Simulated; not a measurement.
**CsH3: a trial structure relaxed**

Where does CsH3 go from the start given, random cell without symmetry?

Method: DFT PBE, scalar-relativistic, plane waves, PAW.

### Step 1. The structure to begin with

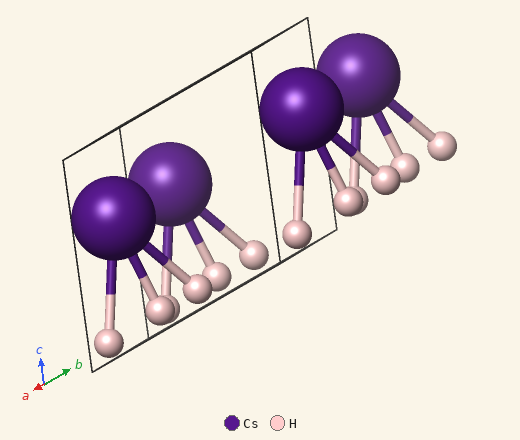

Start, viewed slightly off an axis; caesium purple, hydrogen pink. 2×2×1 cells are drawn.

Coordinates:

```cif
data_structure
_symmetry_space_group_name_H-M 'P1'
_symmetry_Int_Tables_number 1
_cell_length_a 4.4009
_cell_length_b 4.6207
_cell_length_c 4.7414
_cell_angle_alpha 106.402
_cell_angle_beta 102.829
_cell_angle_gamma 109.389
_cell_volume 81.76
loop_
_atom_site_label
_atom_site_type_symbol
_atom_site_symmetry_multiplicity
_atom_site_Wyckoff_symbol
_atom_site_fract_x
_atom_site_fract_y
_atom_site_fract_z
_atom_site_occupancy
Cs1 Cs 1 a 0.94919 0.62143 0.01375 1
H1 H 1 a 0.66423 0.10170 0.72209 1
H2 H 1 a 0.82818 0.10119 0.60839 1
H3 H 1 a 0.41253 0.09061 0.82285 1
```

### Step 2. Rough relaxation on the coarse mesh

input.yaml reads:

```yaml
crystal:
  lattice:
    - [4.7414339924, 0.0, 0.0]
    - [-0.9771923658, 4.2910161898, 0.0]
    - [2.4594655541, 2.4205833422, 4.0187363926]
  atoms:
    - { symbol: Cs, position: [0.3923217743, 0.3277580965, 0.6214297595] }
    - { symbol: H, position: [0.6203915932, 0.5625337097, 0.1016958904] }
    - { symbol: H, position: [0.5072015673, 0.7269942006, 0.1011862129] }
    - { symbol: H, position: [0.732243754, 0.321919273, 0.0906071656] }
basis:
  ecutwfc: 420
kpoints:
  mp_grid: { grid: [6, 6, 4] }
hamiltonian:
  xc: pbe
scf:
  occupations: { method: gaussian, width: 0.1 }
  lower_state_search: "off"
output:
  forces: true
  stress: true
  eigenvalues: true
relax:
  adjacent_minimum: "off"
  f_tol: 0.04
  max_steps: 70
  cell: { stress_tol: 0.4 }
```

The run is started by

```console
dft run input.yaml --threads 1 --pin off --max-ram 2560MiB --backend cpu --events-out ev --progress --plain --runs-dir out
```

The log of the run:

```text
Warning: RAYON_NUM_THREADS=1 ignored (pool sized by the plan → 1); use --threads N
Engine: dft, x86_64-unknown-linux-gnu
Pseudopotentials: kind: paw
Pseudopotential: Cs, paw, valence charge 9, recommended cutoff 420 eV (normal), Cs.paw
Pseudopotential: H, paw, valence charge 1, recommended cutoff 420 eV (normal), H.paw
Functional definition: PBE
  parameter kappa = 0.804
  parameter beta = 0.06672455060314922
  exchange = pbe_x(kappa = kappa, mu = beta*pi^2/3)
  correlation = pbe_c(beta = beta)
Crystal: 4 atoms, lattice volume = 81.763 Å³
Basis set: ecut = 420 eV, 1605 PW (Γ), exchange–correlation on 64×60×72 points (8 copies of the dense FFT grid, shifted against one another)
Bands: 10, of which v1, the nominal top of the filled ones, is band 6 counted from 1 (5 counted from 0)
Symmetry: 1 space group operations
Space group: P1 (ITA 1), of the structure as read, at distance tolerance 4.3e-5 Å
k-points: 76 of 144 (time reversal used)
Non-local potential: Cs, projectors of the file, l = 0: 3, l = 1: 2, l = 2: 2, l = 3: 2
Non-local potential: H, projectors of the file, l = 0: 2, l = 1: 1
PAW form: soft (Blöchl's): semilocal exchange-correlation on the pseudo side does not see the compensation charge
PAW one-centre angular grid: Cs, 194 points (default); XC on 64 Gauss nodes
PAW one-centre angular grid: H, 110 points (default); XC on 64 Gauss nodes
Initial density: superposition of atomic densities (neutral atoms: chi_scale 0, normalization atom), corrected by the library's trained network
Initial wavefunctions: pseudopotential atomic-orbital guess
Functional: x = pbe(κ = 0.804, μ = 0.2195149727645171), c = pbe(β = 0.06672455060314922)
SCF iter   1: F=—  HF=-5717.497171 eV  |F-HF|=—  |Δ(HF+E_count)|=         —  Δρ=3.39e-3  dr2=1.18e-2  ethr=1.77e-3  ⟨swp⟩=7.6  Hψ=5922  notcnv=0
preconditioner: auto → none  [insulator: Δε(μ)=1.707 eV  Ē_g=10.837 eV  σ=0.100 eV  W_gap=1.00  n_scr=12 (ndim 8)  ℏωp=13.0 eV  f_vac=0.065  D(μ)=0.00/eV (n_scr^D=0)  ε∞_Penn≈2.4]
SCF iter   2: F=—  HF=-5717.496920 eV  |F-HF|=—  |Δ(HF+E_count)|=   2.51e-4  Δρ=1.19e-3  dr2=1.30e-3  ethr=9.84e-5  ⟨swp⟩=2.1  Hψ=1526  notcnv=0
SCF iter   3: F=—  HF=-5717.497961 eV  |F-HF|=—  |Δ(HF+E_count)|=   1.04e-3  Δρ=3.22e-4  dr2=8.82e-5  ethr=1.09e-5  ⟨swp⟩=2.9  Hψ=1215  notcnv=0
SCF iter   4: F=—  HF=-5717.498094 eV  |F-HF|=—  |Δ(HF+E_count)|=   1.33e-4  Δρ=8.10e-5  dr2=5.36e-6  ethr=7.35e-7  ⟨swp⟩=2.3  Hψ=1093  notcnv=0
SCF iter   5: F=—  HF=-5717.498105 eV  |F-HF|=—  |Δ(HF+E_count)|=   1.02e-5  Δρ=1.61e-5  dr2=1.85e-7  ethr=4.47e-8  ⟨swp⟩=2.0  Hψ=1141  notcnv=0
SCF iter   6: F=-5717.498105 eV  HF=-5717.498105 eV  |F-HF|=9.00e-9  |Δ(HF+E_count)|=   3.66e-7  Δρ=3.00e-6  dr2=6.36e-9  ethr=8.33e-10  ⟨swp⟩=6.8  Hψ=4171  notcnv=0
SCF 1 converged in 6 iterations: F = -5717.498105 eV  dr2 = 6.36e-9
relax step   1: F+E_penalty+E_count = -5717.49810497 eV  Δ(F+E_penalty+E_count) = +0.000e0 eV  max|allowed force component| = 2.857e0 eV/Å  Δτ_max = 0.0000 Å  P = +2.944 GPa  Ω = 81.763 Å³  (6 SCF iters, dr2 threshold 1.00e-7 eV, accepted)
Crystal: 4 atoms, lattice volume = 83.008 Å³
Basis set: ecut = 420 eV, 1625 PW (Γ), exchange–correlation on 64×60×72 points (8 copies of the dense FFT grid, shifted against one another)
Initial density: handed on by an earlier stage of this run
Initial wavefunctions: those handed on with the density
iter 1 solved again at ethr=2.07e-4 eV; its pass at ethr=3.10e-3 eV (dr2=2.48e-2 eV) is discarded
SCF iter   1: F=—  HF=-5718.162419 eV  |F-HF|=—  |Δ(HF+E_count)|=         —  Δρ=7.06e-3  dr2=2.54e-2  ethr=2.07e-4  ⟨swp⟩=1.0  Hψ=7115  notcnv=0
preconditioner: auto → none  [insulator: Δε(μ)=1.794 eV  Ē_g=10.952 eV  σ=0.100 eV  W_gap=1.00  n_scr=12 (ndim 8)  ℏωp=12.9 eV  f_vac=0.096  D(μ)=0.00/eV (n_scr^D=0)  ε∞_Penn≈2.4]
SCF iter   2: F=—  HF=-5718.160459 eV  |F-HF|=—  |Δ(HF+E_count)|=   1.96e-3  Δρ=3.18e-3  dr2=4.16e-3  ethr=2.07e-4  ⟨swp⟩=2.0  Hψ=1131  notcnv=0
SCF iter   3: F=—  HF=-5718.161505 eV  |F-HF|=—  |Δ(HF+E_count)|=   1.05e-3  Δρ=5.05e-4  dr2=1.28e-4  ethr=3.46e-5  ⟨swp⟩=2.0  Hψ=1131  notcnv=0
SCF iter   4: F=—  HF=-5718.161560 eV  |F-HF|=—  |Δ(HF+E_count)|=   5.53e-5  Δρ=1.04e-4  dr2=6.99e-6  ethr=1.07e-6  ⟨swp⟩=3.0  Hψ=1169  notcnv=0
SCF iter   5: F=-5718.161564 eV  HF=-5718.161564 eV  |F-HF|=3.67e-8  |Δ(HF+E_count)|=   3.61e-6  Δρ=1.22e-5  dr2=1.36e-7  ethr=3.33e-9  ⟨swp⟩=4.8  Hψ=4573  notcnv=0
SCF 2 converged in 5 iterations: F = -5718.161564 eV  dr2 = 1.36e-7
relax step   2: F+E_penalty+E_count = -5718.16156373 eV  Δ(F+E_penalty+E_count) = -6.635e-1 eV  max|allowed force component| = 7.571e-1 eV/Å  Δτ_max = 0.1950 Å  P = +0.984 GPa  Ω = 83.008 Å³  energy of the carried Pulay correction = -5.327e-4 eV  (5 SCF iters, dr2 threshold 4.00e-7 eV, accepted)
Crystal: 4 atoms, lattice volume = 83.628 Å³
Basis set: ecut = 420 eV, 1643 PW (Γ), exchange–correlation on 64×60×72 points (8 copies of the dense FFT grid, shifted against one another)
iter 1 solved again at ethr=3.64e-4 eV; its pass at ethr=3.10e-3 eV (dr2=4.37e-2 eV) is discarded
SCF iter   1: F=—  HF=-5718.333948 eV  |F-HF|=—  |Δ(HF+E_count)|=         —  Δρ=8.50e-3  dr2=4.40e-2  ethr=3.64e-4  ⟨swp⟩=1.0  Hψ=6862  notcnv=0
preconditioner: auto → none  [insulator: Δε(μ)=2.134 eV  Ē_g=11.026 eV  σ=0.100 eV  W_gap=1.00  n_scr=12 (ndim 8)  ℏωp=12.8 eV  f_vac=0.080  D(μ)=0.00/eV (n_scr^D=0)  ε∞_Penn≈2.4]
SCF iter   2: F=—  HF=-5718.325993 eV  |F-HF|=—  |Δ(HF+E_count)|=   7.96e-3  Δρ=3.87e-3  dr2=7.35e-3  ethr=3.64e-4  ⟨swp⟩=1.0  Hψ=760  notcnv=0
SCF iter   3: F=—  HF=-5718.325642 eV  |F-HF|=—  |Δ(HF+E_count)|=   3.51e-4  Δρ=4.16e-4  dr2=1.36e-4  ethr=6.12e-5  ⟨swp⟩=2.0  Hψ=912  notcnv=0
SCF iter   4: F=—  HF=-5718.325657 eV  |F-HF|=—  |Δ(HF+E_count)|=   1.52e-5  Δρ=1.54e-4  dr2=1.41e-5  ethr=1.14e-6  ⟨swp⟩=2.4  Hψ=1106  notcnv=0
SCF iter   5: F=—  HF=-5718.325663 eV  |F-HF|=—  |Δ(HF+E_count)|=   5.72e-6  Δρ=4.14e-5  dr2=8.68e-7  ethr=1.18e-7  ⟨swp⟩=3.0  Hψ=1140  notcnv=0
SCF iter   6: F=-5718.325663 eV  HF=-5718.325663 eV  |F-HF|=6.83e-9  |Δ(HF+E_count)|=   2.20e-7  Δρ=8.74e-6  dr2=4.58e-8  ethr=3.33e-9  ⟨swp⟩=6.2  Hψ=3972  notcnv=0
SCF 3 converged in 6 iterations: F = -5718.325663 eV  dr2 = 4.58e-8
relax step   3: F+E_penalty+E_count = -5718.32566334 eV  Δ(F+E_penalty+E_count) = -1.641e-1 eV  max|allowed force component| = 3.954e-1 eV/Å  Δτ_max = 0.1432 Å  P = +0.616 GPa  Ω = 83.628 Å³  energy of the carried Pulay correction = -7.950e-4 eV  (6 SCF iters, dr2 threshold 4.00e-7 eV, accepted)
[... from here on, the SCF cycles and remarks between the steps are left out ...]
relax step   4: F+E_penalty+E_count = -5718.44442819 eV  Δ(F+E_penalty+E_count) = -1.188e-1 eV  max|allowed force component| = 2.359e-1 eV/Å  Δτ_max = 0.1945 Å  P = +0.635 GPa  Ω = 84.566 Å³  energy of the carried Pulay correction = -1.188e-3 eV  (6 SCF iters, dr2 threshold 4.00e-7 eV, accepted)
relax step   5: F+E_penalty+E_count = -5718.49638331 eV  Δ(F+E_penalty+E_count) = -5.196e-2 eV  max|allowed force component| = 4.694e-1 eV/Å  Δτ_max = 0.1604 Å  P = -0.100 GPa  Ω = 86.343 Å³  energy of the carried Pulay correction = -1.921e-3 eV  (6 SCF iters, dr2 threshold 4.00e-7 eV, accepted)
relax step   6: F+E_penalty+E_count = -5718.52874690 eV  Δ(F+E_penalty+E_count) = -3.236e-2 eV  max|allowed force component| = 4.269e-1 eV/Å  Δτ_max = 0.1818 Å  P = +0.363 GPa  Ω = 87.924 Å³  energy of the carried Pulay correction = -2.560e-3 eV  (6 SCF iters, dr2 threshold 4.00e-7 eV, accepted)
relax step   7: F+E_penalty+E_count = -5718.56686797 eV  Δ(F+E_penalty+E_count) = -3.812e-2 eV  max|allowed force component| = 3.297e-2 eV/Å  Δτ_max = 0.1105 Å  P = +0.110 GPa  Ω = 87.523 Å³  energy of the carried Pulay correction = -2.399e-3 eV  (5 SCF iters, dr2 threshold 4.00e-7 eV, accepted)
relax step   8: F+E_penalty+E_count = -5718.57898169 eV  Δ(F+E_penalty+E_count) = -1.211e-2 eV  max|allowed force component| = 1.443e-1 eV/Å  Δτ_max = 0.1065 Å  P = +0.187 GPa  Ω = 86.863 Å³  energy of the carried Pulay correction = -2.133e-3 eV  (6 SCF iters, dr2 threshold 4.00e-7 eV, accepted)
relax step   9: F+E_penalty+E_count = -5718.58778817 eV  Δ(F+E_penalty+E_count) = -8.806e-3 eV  max|allowed force component| = 2.178e-2 eV/Å  Δτ_max = 0.1354 Å  P = +0.260 GPa  Ω = 84.560 Å³  energy of the carried Pulay correction = -1.186e-3 eV  (5 SCF iters, dr2 threshold 4.00e-7 eV, accepted)
relax step  10: F+E_penalty+E_count = -5718.58775046 eV  Δ(F+E_penalty+E_count) = +3.771e-5 eV  max|allowed force component| = 4.761e-2 eV/Å  Δτ_max = 0.0485 Å  P = +0.027 GPa  Ω = 86.417 Å³  energy of the carried Pulay correction = -1.951e-3 eV  (7 SCF iters, accepted)
relax step  11: F+E_penalty+E_count = -5718.58946532 eV  Δ(F+E_penalty+E_count) = -1.715e-3 eV  max|allowed force component| = 9.119e-3 eV/Å  Δτ_max = 0.0309 Å  P = +0.023 GPa  Ω = 86.874 Å³  energy of the carried Pulay correction = -2.137e-3 eV  (5 SCF iters, dr2 threshold 1.42e-7 eV, accepted)
Basis set: ecut = 420 eV, 1691 PW (Γ), exchange–correlation on 72×72×72 points (8 copies of the dense FFT grid, shifted against one another)
Initial wavefunctions: pseudopotential atomic-orbital guess (no wavefunctions were taken with the density)
iter 1 solved again at ethr=9.30e-7 eV; its pass at ethr=3.10e-3 eV (dr2=1.12e-4 eV) is discarded
SCF iter   1: F=—  HF=-5718.599784 eV  |F-HF|=—  |Δ(HF+E_count)|=         —  Δρ=8.27e-4  dr2=5.24e-5  ethr=9.30e-7  ⟨swp⟩=2.7  Hψ=7633  notcnv=0
preconditioner: auto → none  [insulator: Δε(μ)=3.246 eV  Ē_g=11.024 eV  σ=0.100 eV  W_gap=1.00  n_scr=14 (ndim 8)  ℏωp=12.6 eV  f_vac=0.079  D(μ)=0.00/eV (n_scr^D=0)  ε∞_Penn≈2.3]
SCF iter   2: F=—  HF=-5718.602692 eV  |F-HF|=—  |Δ(HF+E_count)|=   2.91e-3  Δρ=4.20e-4  dr2=1.28e-5  ethr=4.37e-7  ⟨swp⟩=2.0  Hψ=1136  notcnv=0
SCF iter   3: F=—  HF=-5718.603810 eV  |F-HF|=—  |Δ(HF+E_count)|=   1.12e-3  Δρ=1.52e-5  dr2=3.89e-8  ethr=1.07e-7  ⟨swp⟩=2.0  Hψ=1140  notcnv=0
SCF iter   4: F=—  HF=-5718.603811 eV  |F-HF|=—  |Δ(HF+E_count)|=   4.65e-7  Δρ=1.81e-6  dr2=1.56e-9  ethr=2.13e-11  ⟨swp⟩=7.0  Hψ=4383  notcnv=0
SCF iter   5: F=-5718.603811 eV  HF=-5718.603811 eV  |F-HF|=2.47e-9  |Δ(HF+E_count)|=   1.83e-8  Δρ=5.40e-7  dr2=1.18e-10  ethr=1.30e-11  ⟨swp⟩=3.0  Hψ=2841  notcnv=0
SCF 12 converged in 5 iterations: F = -5718.603811 eV  dr2 = 1.18e-10
relax step  12: F+E_penalty+E_count = -5718.60381068 eV  Δ(F+E_penalty+E_count) = -1.435e-2 eV  max|allowed force component| = 8.457e-3 eV/Å  Δτ_max = 0.0000 Å  P = +0.136 GPa  Ω = 86.874 Å³  stress off target by 3.44e-1 GPa  SCF on the basis re-selected at this cell (its energy is not comparable with the rows above)  (5 SCF iters)
basis re-selected at this cell: Δ(F+E_penalty+E_count) = -1.435e-2 eV, ΔP = +0.113 GPa vs the last step (what re-selecting the basis moved, of the pressure what is left beyond the Pulay correction that the steps carried, after the strain that the cell walked since its last selection, with what the two solves' SCF thresholds leave and, on support functions, any second-order correction that the steps lacked; it is no measure of the basis error at this ecutwfc). The dense FFT grid was sized anew with the basis: this SCF ran on 36×36×36 points, the steps before it on 32×30×36, so part of this shift can come from that change (see relax.cell in the input reference). This SCF's stress stands 3.44e-1 GPa from its target on what of the cell is left free (relax.cell.stress_tol is 4.00e-1 GPa) and its largest allowed force component is 8.46e-3 eV/Å (relax.f_tol is 4.00e-2 eV/Å): within both
SCF converged after 5 iterations
Free energy (F): -5718.603811 eV
Harris-Foulkes:  -5718.603811 eV  (|F-HF|=2.47e-9)
Internal energy: -5718.603811 eV  (E = F + TS)
E sigma→0 (E₀):  -5718.603811 eV
Fermi energy:    3.226495 eV
--- Per-component energies (eV) ---
  E_band       = -82.662857
  E_kinetic    = 182.334038
  E_local      = -335.544041  (includes V_loc(G=0)·N_el)
  E_nonlocal   = 34.697518
  E_hartree    = 109.741830
  E_xc         = -201.166733
  E_vxc        = -161.031524  (∫ρ·V_xc dr)
  E_paw        = -5068.221111  (= ΣΔE_a)
  E_vpaw       = -22.599018  (= ΣTr[D̂ρ^β])
  E_aug_tail   = -0.003536  (compensation charges beyond the density's cutoff)
  E_ewald      = -440.441775
  E_smearing   = -0.000000  (= −TS)
  E_closure    = 0.000000  (closes the sum)
  Σ components = -5718.603811   (vs F -5718.603811, Δ=0.00e0)
--- Forces (eV/Å), atoms counted from 1 ---
  atom   1  Cs    -0.00010147    -0.00432318     0.00591749
  atom   2  H      0.00096323     0.00845705     0.00480927
  atom   3  H      0.00376201    -0.00414581    -0.00743630
  atom   4  H     -0.00462273     0.00001166    -0.00329112
  max |Σ_I F_I| component: 1.04e-6 eV/Å
--- Stress (GPa, compression-positive) ---
        0.117100      -0.089610       0.105650
       -0.089610       0.167138      -0.113163
        0.105650      -0.113163       0.125147
  P = ⅓ Tr σ = 0.1365 GPa (1.365 kbar)
--- Band table (eV; the first three rows and the last of 76) ---
  k-point 0: bands = ["-19.4188", "-6.1432", "-6.1067", "-6.0909", "-4.8035", "1.5815", "5.9673", "6.4398", "6.6823", "7.1907"]
  k-point 1: bands = ["-19.4060", "-6.4948", "-6.1367", "-6.1136", "-4.4705", "1.4949", "5.1567", "6.3236", "6.6358", "7.6727"]
  k-point 2: bands = ["-19.3932", "-6.7539", "-6.1658", "-6.1338", "-4.2379", "1.3348", "5.3842", "5.9144", "6.1374", "9.0049"]
  k-point 75: bands = ["-19.3787", "-6.5259", "-6.2886", "-6.2633", "-4.6151", "1.4909", "5.9243", "6.4409", "7.5262", "7.8594"]
--- Relaxed structure (11 steps of the walk, 11 accepted, 1 SCFs on fresh bases) ---
  F+E_penalty+E_count = -5718.60381068 eV   max|allowed force component| = 8.457e-3 eV/Å   (the final SCF, on the basis selected at the relaxed cell)
  cell:  # Å, volume = 86.8738 Å³
    - [4.840505698883316, -0.5119941794899525, 0.23482452911923074]
    - [-1.460967407737464, 4.55122370591849, -0.5548129735367207]
    - [2.448506158328215, 1.7679802117517898, 3.9776672623451916]
  atoms:
    - { symbol: Cs, position: [0.40687132792687636, 0.1896994421508192, 0.690239538539478] }
    - { symbol: H, position: [0.545920759737405, 0.623002383381857, 0.10208468556578026] }
    - { symbol: H, position: [0.4029257046792528, 0.6732806555026974, 0.1888936569764874] }
    - { symbol: H, position: [0.8964408964564659, 0.4532227987646262, -0.06629885268174583] }
```

Run time: 32 s. Hardware: 1 thread of AMD EPYC 9R45 (Zen 5), shared host; peak memory 0.5 GiB.

Relaxation path:

```csv
step,E - E(step 1) (eV/cell),largest force component (eV/Å),pressure (GPa),volume (Å³)
1,0.0000,2.8570,2.94,81.76
2,-0.6635,0.7571,0.98,83.01
3,-0.8276,0.3954,0.62,83.63
4,-0.9463,0.2359,0.63,84.57
5,-0.9983,0.4694,-0.10,86.34
6,-1.0306,0.4269,0.36,87.92
7,-1.0688,0.0330,0.11,87.52
8,-1.0809,0.1443,0.19,86.86
9,-1.0897,0.0218,0.26,84.56
10,-1.0896,0.0476,0.03,86.42
11,-1.0914,0.0091,0.02,86.87
12,-1.1057,0.0085,0.14,86.87
```

Step 1 is the start. Step 12 repeats the geometry before it on a plane-wave basis chosen anew for that cell, so its energy need not be comparable with the rows above.

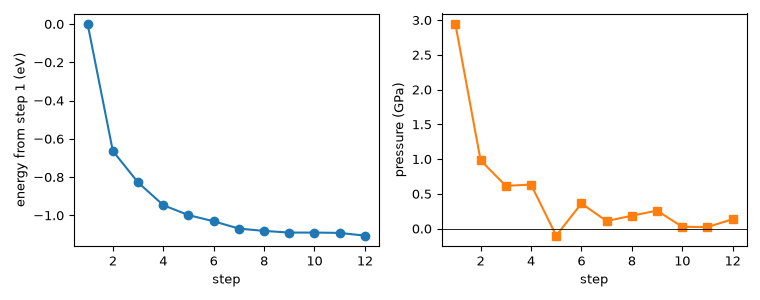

Energy and pressure along the relaxation.

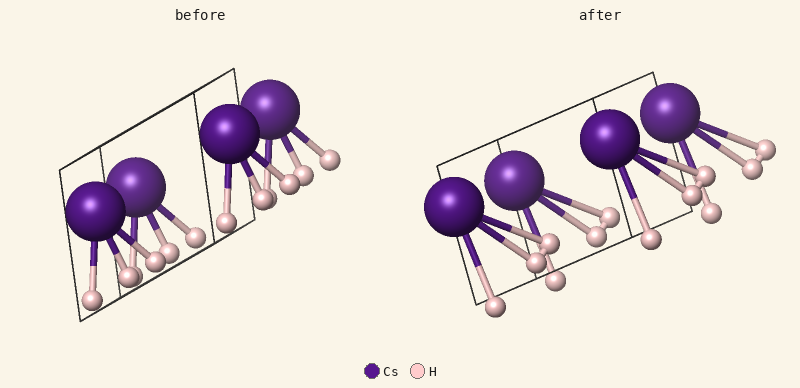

Before and after, at one scale.

|  | before | after | change |
| --- | --- | --- | --- |
| a (Å) | 4.741 | 4.873 | +2.8 % |
| b (Å) | 4.401 | 4.812 | +9.3 % |
| c (Å) | 5.297 | 4.994 | -5.7 % |
| α (°) | 69.97 | 84.60 | +20.9 % |
| β (°) | 62.33 | 60.78 | -2.5 % |
| γ (°) | 102.83 | 113.98 | +10.8 % |
| volume (Å³/atom) | 20.44 | 21.72 | +6.3 % |
| shortest distance (Å) | 0.992 | 0.771 | -22.3 % |
| space group (0.01 Å) | P1 | P1 | same |

(Part 1 of 2 ends here.)
